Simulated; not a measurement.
## BF3 (boron trifluoride): methods side by side

The species is BF3 (4 atoms), meant as a singlet with charge 0. SMILES: `FB(F)F`. The shape is that of a PBE0-D4/def2-TZVP optimisation.

```xyz
4

F     0.5439    0.2107    1.1743
B     0.0000    0.0000    0.0000
F    -0.2652   -1.2235   -0.3896
F    -0.2787    1.0128   -0.7847
```

Quantity: the energy change with the F1–B2 bond stretched from 1.311 to 2.622 Å, in eV. The values are calculated.

```csv
level,kind,program,value (eV),less FCI/STO-3G,CPU time (all runs)
HF/STO-3G (restricted),Hartree–Fock,unnamed code,10.09,+4.36,0.18 s
SVWN5/STO-3G (restricted),LDA,unnamed code,7.63,+1.90,1.3 s
revPBE/STO-3G (restricted),GGA,unnamed code,6.76,+1.03,2 s
r2SCAN/STO-3G (restricted),meta-GGA,unnamed code,7.37,+1.64,4.9 s
BHLYP/STO-3G (restricted),global hybrid,unnamed code,8.68,+2.95,1.9 s
PBE0/STO-3G (restricted),global hybrid,unnamed code,7.89,+2.16,2.1 s
HSE06/STO-3G (restricted),range-separated hybrid,unnamed code,7.87,+2.14,2.7 s
RPA@PBE/STO-3G (restricted),RPA,unnamed code,5.46,-0.27,3.1 s
CCSD/STO-3G (restricted),coupled cluster or CI,unnamed code,5.94,+0.21,0.4 s
FCI/STO-3G,exact in the basis,unnamed code,5.73,0.00,35 s
```

FCI/STO-3G is exact within its basis and frozen core, so for wave-function methods in that basis the difference is their error; functionals converge differently with the basis, so for them it is only a difference. A spin-restricted reference rises too steeply as a bond breaks; here HF/STO-3G, SVWN5/STO-3G, revPBE/STO-3G, r2SCAN/STO-3G, BHLYP/STO-3G, PBE0/STO-3G, HSE06/STO-3G lie well above the multireference or unrestricted value. The first shape isn't each level's own minimum. The values span 5.46 to 10.09 eV. All rows use very small basis sets, so none should be taken for the real molecule's value. Times are those of the runs behind each value, whatever else they computed, on shared processors: orders of magnitude only.

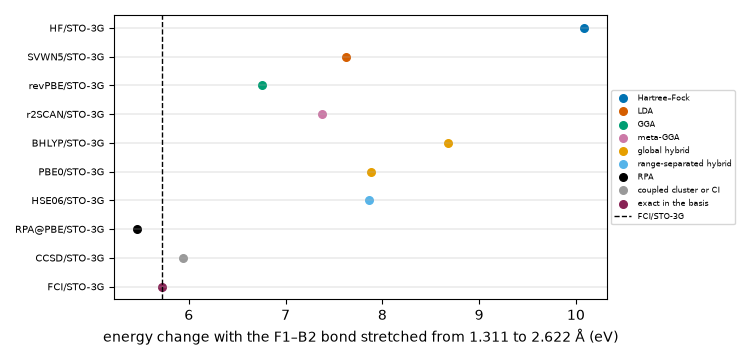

The values of the table, level by level.

Hardware used for the timed runs behind this: one thread of Arm Neoverse V1. The hosts were shared, and the program was a development build.
